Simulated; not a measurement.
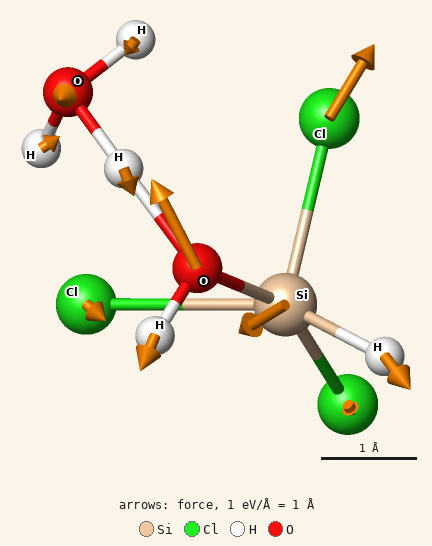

Starting geometry of SiH5O2Cl3 with the computed forces as orange arrows. The picture is a ball-and-stick view, seen from a free direction.

The reaction that was planned forms Si1–O7, H6–O9, Cl2–H8 and breaks Si1–Cl2, H6–O7, H8–O9 (atoms numbered from 1 in input order).

The calculation used an electronic-structure code, RKS PBE0-D4/def2-SVP. Settings: held fixed: the distance between atoms 1 (Si) and 7 (O), the distance between atoms 6 (H) and 9 (O), the distance between atoms 2 (Cl) and 8 (H), the distance between atoms 1 (Si) and 2 (Cl), the distance between atoms 6 (H) and 7 (O), the distance between atoms 8 (H) and 9 (O), counting from 1; force threshold 0.04 eV/Å; at most 150 steps.

**What follows when this structure is relaxed?**

It isn't relaxed: the largest force vector, on an O atom, is 1.08 eV/Å. The final displacements have little in common with the starting forces (cosine between the two patterns 0.10). Over 9 geometry steps the energy falls by 15.4 kJ/mol. Largest force component left free by the constraints: 0.69 eV/Å at the start, 0.037 eV/Å at the end. An H atom moves most after the best rigid fit: 0.63 Å. By element the largest moves are H 0.63 Å, Cl 0.42 Å, O 0.20 Å, Si 0.01 Å. Some distances before and after: Cl–Si 2.063 → 2.122 Å, H–Si 1.463 → 1.487 Å, Cl–Si 2.099 → 2.115 Å, H–O 0.958 → 0.967 Å. Among the angles between lasting bonds that change: Cl–Si–H 154.6° → 123.9°, Cl–Si–H 107.4° → 126.6°, Cl–Si–O 159.5° → 174.6°. The run took about 80 core-seconds on a shared host.

Hardware used: 4 threads of AMD EPYC 7R13. The machine was shared, and the program was a development build.
